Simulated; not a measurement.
Run report: PaGe, single-point calculation (part 1 of 2)

PaGe (Fm-3m, 2 atoms in the cell), computed with DFT, r2SCAN, plane waves, PAW, Ueff = 6 eV on Pa f.

The structure was built on a prototype by a generator; it need not be a known phase. The run did not end well. Figures and captions count atoms from 1; the log counts them from 0 in places.

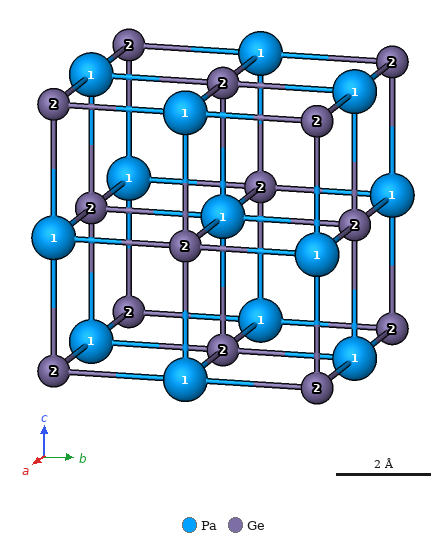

Figure 1. The input geometry (ball-and-stick view of the cell 4 times as large as that of the calculation, set on its symmetry axes, seen slightly off an axis; atoms are numbered from 1 in the order of the input). Near neighbours in the crystal (not all of them lie inside the picture): Pa has 6 Ge at 2.92 Å; Ge has 6 Pa at 2.92 Å.

### Input file
```yaml
crystal:
  lattice:
    - [0.0, 2.9182688415, 2.9182688415]
    - [2.9182688415, 0.0, 2.9182688415]
    - [2.9182688415, 2.9182688415, 0.0]
  atoms:
    - { symbol: Pa, position: [0.5, 0.5, 0.5], spin: 2.0 }
    - { symbol: Ge, position: [0.0, 0.0, 0.0] }
basis:
  ecutwfc: 500
  ecutrho_ratio: 4
  precision: f64
kpoints:
  mp_grid: { grid: [10, 10, 10] }
hamiltonian:
  xc: r2scan
  hubbard: { sites: [{ species: Pa, l: f, u_eff: 6.0 }], double_counting: amf }
scf:
  occupations: { method: gaussian, width: 0.05 }
  eigensolver: { kind: davidson }
  initial_density: { chi_scale: 0.1 }
output:
  forces: true
  stress: true
  write_density: true
  write_potential: true
  elf: true
  volumetric_format: npy
magnetization:
  spin_polarized: true
```

Command:
```bash
dft run input.yaml --threads 2 --pin off --max-ram 3072MiB --backend cpu --events-out ev --progress --plain --runs-dir out
```

### The program's output
```
Pa: projections on atomic orbitals take those of the free atom [Xe 4f14 5d10] 5f2 6s2 6p6 6d1 7s2, of charge +0.00 (hamiltonian.pseudopotentials.projection_atoms); the dataset's partial waves leave at most 6.5e-5 of an orbital's norm unspanned inside its sphere
Ge: projections on atomic orbitals take those of the free atom [Ar] 3d10 4s2 4p2, of charge +0.00 (hamiltonian.pseudopotentials.projection_atoms); the dataset's partial waves leave at most 1.2e-6 of an orbital's norm unspanned inside its sphere
band count auto-derived: 23, from the close of a first SCF at 19 (N_el = 27.0; filled up to band 14; 19 by the electrons, moments and atoms)
Engine: dft, aarch64-unknown-linux-gnu
Pseudopotentials: kind: paw
Pseudopotential: Pa, paw, valence charge 13, recommended cutoff 500 eV (meta_gga), Pa.paw
Pseudopotential: Ge, paw, valence charge 14, recommended cutoff 500 eV (meta_gga), Ge.paw
Functional definition: r2SCAN
  parameter k0 = 0.174
  parameter k1 = 0.065
  parameter a1 = 4.9479
  exchange = r2scan_x(k0 = k0, k1 = k1, a1 = a1)
  correlation = r2scan_c
davidson cushion auto → off  (block headroom 8 ≥ Hubbard manifold empty extent 7; pin scf.eigensolver.cushion to override)
Crystal: 2 atoms, lattice volume = 49.706 Å³
Basis set: ecut = 500 eV, 1243 PW (Γ), exchange–correlation on 128×128×128 points (64 copies of the dense FFT grid, shifted against one another)
Bands: 19, of which v1, the nominal top of the filled ones, is band 14 counted from 1 (13 counted from 0)
Symmetry: 48 space group operations
Space group: Fm-3m (ITA 225), of the structure as read, at distance tolerance 3.7e-5 Å
Magnetic group: BNS 225.116 (UNI 1618), of the structure as read, at distance tolerance 3.7e-5 Å
k-points: 47 of 1000
Non-local potential: Pa, projectors of the file, l = 0: 3, l = 1: 2, l = 2: 2, l = 3: 3
Non-local potential: Ge, projectors of the file, l = 0: 2, l = 1: 2, l = 2: 3, l = 3: 1
PAW form: soft (Blöchl's): semilocal exchange-correlation on the pseudo side does not see the compensation charge
PAW frozen core: Pa, regenerated for the run's functional (the file was generated under x = pbe(κ = 0.804, μ = 0.2195149727645171), c = pbe(β = 0.06672455060314922))
PAW frozen core: Ge, regenerated for the run's functional (the file was generated under x = pbe(κ = 0.804, μ = 0.2195149727645171), c = pbe(β = 0.06672455060314922))
PAW one-centre angular grid: Pa, 2702 points (default); XC on 160 Gauss nodes
PAW one-centre angular grid: Ge, 590 points (default); XC on 160 Gauss nodes
Initial density: superposition of atomic densities (chi_scale 0.1, normalization cell)
Starting moments: Σ|m| = 2 μB on 1 of 2 sites
Initial wavefunctions: pseudopotential atomic-orbital guess
Functional: x = r2scan, c = r2scan; τ floored in thin density (d = 2e-4 eV/Å³)
iter 1 solved again at ethr=1.61e-2 eV; its pass at ethr=1.00e-1 eV (dr2=4.34e0 eV) is discarded
```

Cost: the run behind this (2 atoms in its input) was stopped at its time limit after 3.5 min of wall time on 2 threads of Arm Neoverse N1. The host was shared with other jobs. The program was a development build.
